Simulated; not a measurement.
**SnS: single-point calculation**

System: SnS (2 atoms in the cell).
Method: DFT, LDA, plane waves, PAW, no spin polarisation.

Figures and captions count atoms from 1; the log counts them from 0 in places.

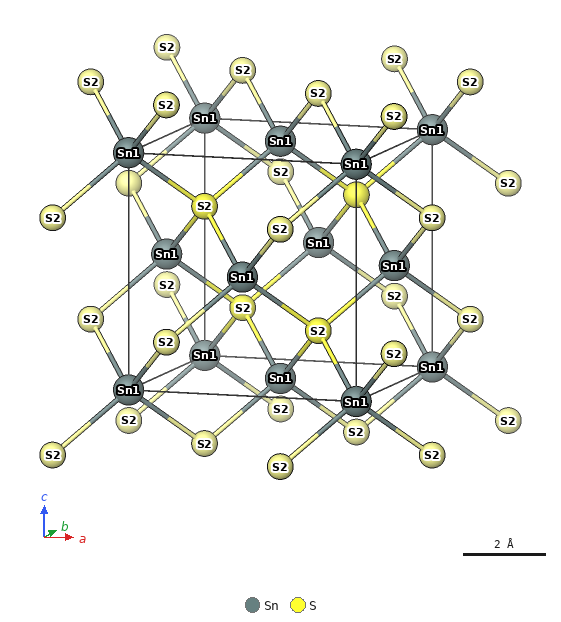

The structure as given in the input (ball-and-stick view of the cell 4 times as large as that of the calculation, set on its symmetry axes, seen slightly off an axis; neighbours outside the cell are drawn fainter; atoms are numbered from 1 in the order of the input). An atom can appear more than once, as a periodic image. Near neighbours in the periodic cell (some may lie outside the picture): Sn has 4 S at 2.55 Å; S has 4 Sn at 2.55 Å.

### Results in brief

```json
{"quantity": "outcome", "value": "converged"}
{"quantity": "space group (tolerance 0.01 Å)", "value": "F-43m (216)"}
{"quantity": "electrons treated", "value": "20"}
{"quantity": "free energy", "value": "−6748.7970 eV"}
{"quantity": "Fermi energy", "value": "8.296 eV"}
{"quantity": "pressure", "value": "12.55 GPa"}
{"quantity": "largest force (length of the vector)", "value": "under 0.001 eV/Å"}
{"quantity": "hardware", "value": "1 thread of Arm Neoverse V2, 112 GiB of memory available, shared host"}
{"quantity": "wall time", "value": "8.7 s"}
{"quantity": "peak memory", "value": "0.37 GiB"}
```

### Notes

Settings chosen away from the usual ones: scf.lower_state_search = "standard", scf.n_extra_bands = 8. The cell is under a pressure of 12.5 GPa at this level, so it is not at its equilibrium volume.

### Input
```yaml
crystal:
  lattice:
    - [0.0, 2.9430127198, 2.9430127198]
    - [2.9430127198, 0.0, 2.9430127198]
    - [2.9430127198, 2.9430127198, 0.0]
  atoms:
    - { symbol: Sn, position: [0.0, 0.0, 0.0] }
    - { symbol: S, position: [0.25, 0.25, 0.25] }
kpoints:
  mp_grid: { grid: [13, 13, 13] }
scf:
  occupations: { method: fermi_dirac, width: 0.1 }
  lower_state_search: standard
  n_extra_bands: 8
hamiltonian:
  xc: lda
  pseudopotentials: { kind: paw }
output:
  forces: true
  stress: true
  eigenvalues: true
  populations: true
  write_density: true
  write_potential: true
  elf: true
  volumetric_format: npy
```

Command:
```bash
dft run input.yaml --threads 1 --pin off --max-ram 2048MiB --backend cpu --events-out ev --progress --plain --runs-dir out
```

### The program's output
```
scf.n_extra_bands = 8 over 10 filled bands (N_el = 20.0): the run solves 18 bands
Engine: dft, aarch64-unknown-linux-gnu
Pseudopotentials: kind: paw
Pseudopotential: Sn, paw, valence charge 14, recommended cutoff 420 eV (normal), Sn.paw
Pseudopotential: S, paw, valence charge 6, recommended cutoff 420 eV (normal), S.paw
Functional definition: SPW92
  exchange = slater_x
  correlation = pw_c
Crystal: 2 atoms, lattice volume = 50.981 Å³
Basis set: ecut = 420 eV, 965 PW (Γ)
Bands: 18, of which v1, the nominal top of the filled ones, is band 10 counted from 1 (9 counted from 0)
Symmetry: 24 space group operations
Space group: F-43m (ITA 216), of the structure as read, at distance tolerance 3.7e-5 Å
k-points: 84 of 2197 (time reversal used)
Non-local potential: Sn, projectors of the file, l = 0: 2, l = 1: 2, l = 2: 2, l = 3: 2
Non-local potential: S, projectors of the file, l = 0: 2, l = 1: 2, l = 2: 2
PAW form: soft (Blöchl's): semilocal exchange-correlation on the pseudo side does not see the compensation charge
PAW frozen core: Sn, regenerated for the run's functional, and the local potential with it (the file was generated under x = pbe(κ = 0.804, μ = 0.2195149727645171), c = pbe(β = 0.06672455060314922))
PAW frozen core: S, regenerated for the run's functional, and the local potential with it (the file was generated under x = pbe(κ = 0.804, μ = 0.2195149727645171), c = pbe(β = 0.06672455060314922))
PAW one-centre angular grid: Sn, 590 points (default); XC on 64 Gauss nodes
PAW one-centre angular grid: S, 110 points (default); XC on 64 Gauss nodes
Initial density: superposition of atomic densities (neutral atoms: chi_scale 0, normalization atom), corrected by the library's trained network
Initial wavefunctions: pseudopotential atomic-orbital guess
Functional: x = slater, c = lda
SCF iter   1: F=—  HF=-6748.810506 eV  |F-HF|=—  |Δ(HF+E_count)|=         —  Δρ=7.98e-3  dr2=3.90e-2  ethr=1.77e-3  ⟨swp⟩=6.0  Hψ=8893  notcnv=0  defer=87
preconditioner: auto → Kerker (q_TF=auto, 2.334 Å⁻¹)  [metal: Δε(μ)=0.049 eV  Ē_g=20.702 eV  σ=0.100 eV  W_gap=0.12  n_scr=14 (ndim 8)  ℏωp=23.3 eV  f_vac=0.008  D(μ)=0.81/eV (n_scr^D=0)]
SCF iter   2: F=—  HF=-6748.800369 eV  |F-HF|=—  |Δ(HF+E_count)|=   1.01e-2  Δρ=4.47e-3  dr2=9.96e-3  ethr=1.95e-4  ⟨swp⟩=1.0  Hψ=2187  notcnv=0  defer=89
SCF iter   3: F=—  HF=-6748.797131 eV  |F-HF|=—  |Δ(HF+E_count)|=   3.24e-3  Δρ=8.02e-4  dr2=3.51e-4  ethr=4.98e-5  ⟨swp⟩=2.0  Hψ=2237  notcnv=0  defer=89
SCF iter   4: F=—  HF=-6748.796996 eV  |F-HF|=—  |Δ(HF+E_count)|=   1.35e-4  Δρ=2.71e-4  dr2=4.11e-5  ethr=1.75e-6  ⟨swp⟩=2.0  Hψ=2102  notcnv=0  defer=89
SCF iter   5: F=—  HF=-6748.796987 eV  |F-HF|=—  |Δ(HF+E_count)|=   8.35e-6  Δρ=6.84e-5  dr2=2.78e-6  ethr=2.05e-7  ⟨swp⟩=1.5  Hψ=1602  notcnv=0  defer=89
SCF iter   6: F=—  HF=-6748.796988 eV  |F-HF|=—  |Δ(HF+E_count)|=   4.13e-7  Δρ=1.71e-5  dr2=2.46e-7  ethr=1.39e-8  ⟨swp⟩=1.2  Hψ=1457  notcnv=0  defer=89
SCF iter   7: F=-6748.796988 eV  HF=-6748.796988 eV  |F-HF|=1.35e-8  |Δ(HF+E_count)|=   7.45e-8  Δρ=6.06e-6  dr2=2.51e-8  ethr=5.00e-10  ⟨swp⟩=13.2  Hψ=10117  notcnv=0
SCF 1 converged in 7 iterations: F = -6748.796988 eV  dr2 = 2.51e-8
  greatest PAW one-centre occupation: 0.993 electrons in one spin orbital (limit 2), on the Sn atom at site 0 (counted from 0), in its partial waves of l = 2
```

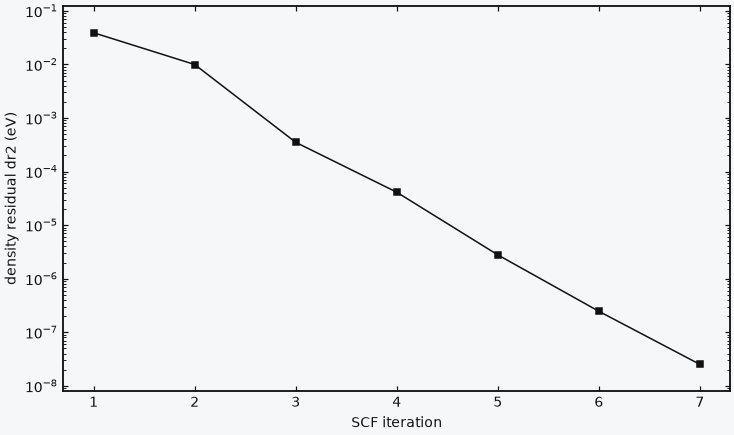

Convergence of the self-consistent field: density residual dr2 against the SCF iteration. The residual falls at every step.

```
SCF converged after 7 iterations
Free energy (F): -6748.796988 eV
Harris-Foulkes:  -6748.796988 eV  (|F-HF|=1.35e-8)
Internal energy: -6748.769623 eV  (E = F + TS)
E sigma→0 (E₀):  -6748.783306 eV
Entropy (-TS):   -0.027364 eV (-13.682 meV/atom)
Fermi energy:    8.295565 eV
--- Per-component energies (eV) ---
  E_band       = -118.130101
  E_kinetic    = 298.009943
  E_local      = -1217.070616  (includes V_loc(G=0)·N_el)
  E_nonlocal   = 2.388825
  E_hartree    = 671.644060
  E_xc         = -477.658603
  E_vxc        = -188.999885  (∫ρ·V_xc dr)
  E_paw        = -4560.754833  (= ΣΔE_a)
  E_vpaw       = -355.753558  (= ΣTr[D̂ρ^β])
  E_aug_tail   = 0.000001  (compensation charges beyond the density's cutoff)
  E_ewald      = -1465.906496
  E_core_change = 0.578096  (= ΣΔE_core)
  E_smearing   = -0.027364  (= −TS)
  E_closure    = 0.000000  (closes the sum)
  Σ components = -6748.796988   (vs F -6748.796988, Δ=0.00e0)
--- Forces (eV/Å), atoms counted from 1 ---
  atom   1  Sn    -0.00000000     0.00000000    -0.00000000
  atom   2  S      0.00000000    -0.00000000     0.00000000
  max |Σ_I F_I| component: 1.48e-16 eV/Å
--- Stress (GPa, compression-positive) ---
       12.547307      -0.000000      -0.000000
        0.000000      12.547307       0.000000
       -0.000000       0.000000      12.547307
  P = ⅓ Tr σ = 12.5473 GPa (125.473 kbar)
--- Band table (eV; the first three rows and the last of 84) ---
  k-point 0: bands = ["-13.5589", "-13.5589", "-13.5589", "-13.4922", "-13.4922", "-6.9293", "4.0149", "4.8083", "4.8083", "4.8083", "9.8019", "9.8019", "9.8019", "14.1469", "15.8308", "15.8308", "17.5710", "17.5710"]
  k-point 1: bands = ["-13.5602", "-13.5578", "-13.5578", "-13.4921", "-13.4921", "-6.8811", "3.3858", "4.7579", "4.7579", "5.3183", "9.7534", "9.8898", "9.8898", "14.4878", "15.5247", "15.5247", "17.2707", "18.0925"]
  k-point 2: bands = ["-13.5639", "-13.5550", "-13.5550", "-13.4919", "-13.4919", "-6.7415", "2.4469", "4.6268", "4.6268", "5.8693", "9.7867", "10.1101", "10.1101", "15.1086", "15.1086", "15.1804", "16.9611", "19.1723"]
  k-point 83: bands = ["-13.5939", "-13.5387", "-13.5236", "-13.4983", "-13.4857", "-5.4254", "-0.4807", "2.5424", "2.8558", "8.6968", "9.7614", "10.7293", "12.5898", "14.2118", "16.9416", "17.6023", "18.2389", "20.8025"]
--- Löwdin populations: 2 sites ---
  site symbol       q [e]
     0     Sn     13.6394
     1      S      6.2375
  spilling = 0.006157 (of n_electrons = 20.000000)
```

### File populations.tsv
```
# site	symbol	l	j	q
# orbitals = lowdin
# n_electrons = 20.000000
# spilling = 0.006157
0	Sn	0_5S	-	1.767029
0	Sn	1_5P	-	1.879156
0	Sn	2_4D	-	9.993214
1	S	0_3S	-	1.777451
1	S	1_3P	-	4.460002
```

### File rho_z.tsv
```
# z_ang	rho[e/angstrom^3]
# format = dft-planar-average/11
# lattice	0.000000000	2.943012720	2.943012720
# lattice	2.943012720	0.000000000	2.943012720
# lattice	2.943012720	2.943012720	0.000000000
# sites	2
# site	50	0.000000000	0.000000000	0.000000000
# site	16	1.471506360	1.471506360	1.471506360
0.000000	9.754895e-1
0.138735	9.654649e-1
0.277470	8.865311e-1
0.416205	7.697462e-1
0.554940	6.473897e-1
0.693675	5.403176e-1
0.832410	4.564698e-1
0.971145	3.956299e-1
1.109880	3.536427e-1
1.248615	3.241306e-1
1.387350	2.995807e-1
1.526084	2.734053e-1
1.664819	2.423408e-1
1.803554	2.073492e-1
1.942289	1.722028e-1
2.081024	1.409733e-1
2.219759	1.162691e-1
2.358494	9.892680e-2
2.497229	8.873338e-2
2.635964	8.534447e-2
2.774699	8.886966e-2
2.913434	1.003464e-1
3.052169	1.224660e-1
3.190904	1.603652e-1
3.329639	2.217009e-1
3.468374	3.148361e-1
3.607109	4.441660e-1
3.745844	6.031128e-1
3.884579	7.687192e-1
4.023314	9.046226e-1
```

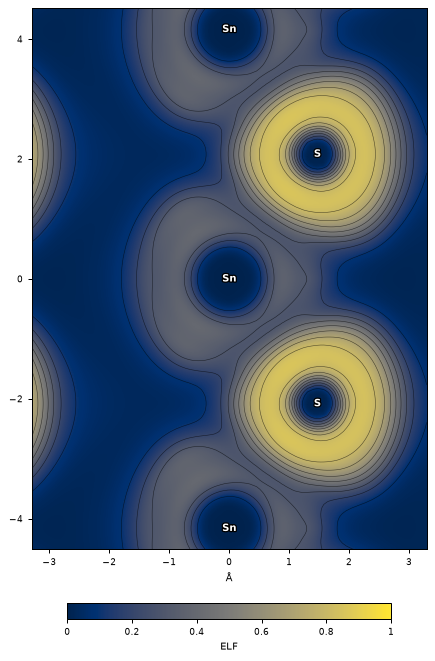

ELF on the (011) plane of the conventional cell. Sn–S (2.55 Å): the ELF is about 0.40 at the midpoint; no shared pair; the contact is polar. In a PAW calculation such maps are meaningful between the atoms, not at the nuclei.

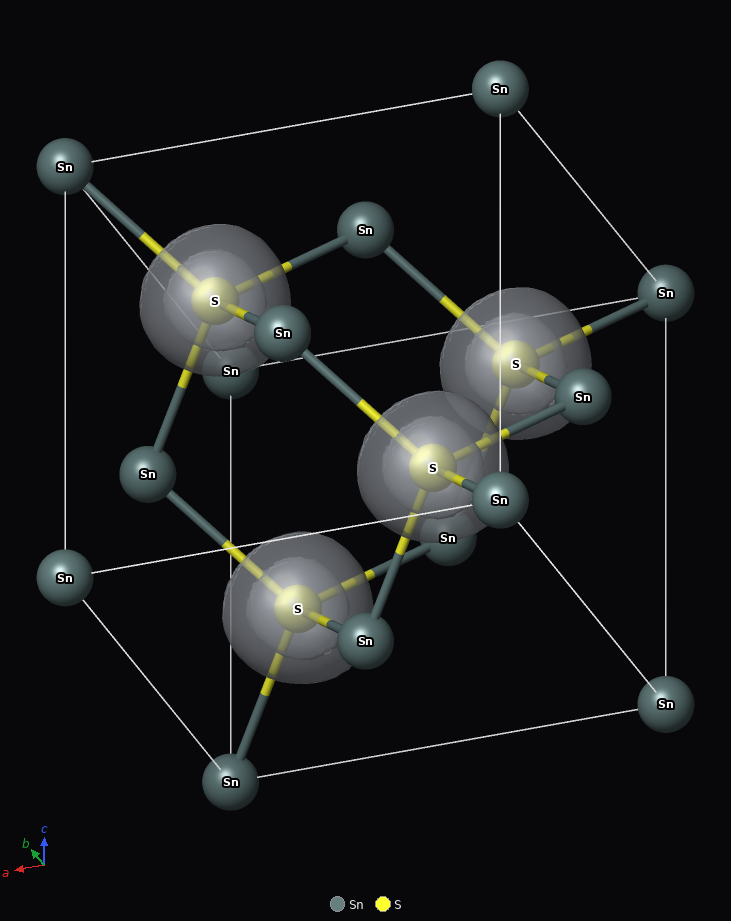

Isosurface of the ELF at 0.8 (grey), seen at an oblique angle. Only the valence region is drawn (cores and ρ < 0.01 e/Å³ removed). Sticks mark near contacts. The outline is the cell set on symmetry axes. Values along the shortest contacts: Sn–S (2.55 Å): the ELF is about 0.40 at the midpoint; a polar contact without a shared pair, in a metal.
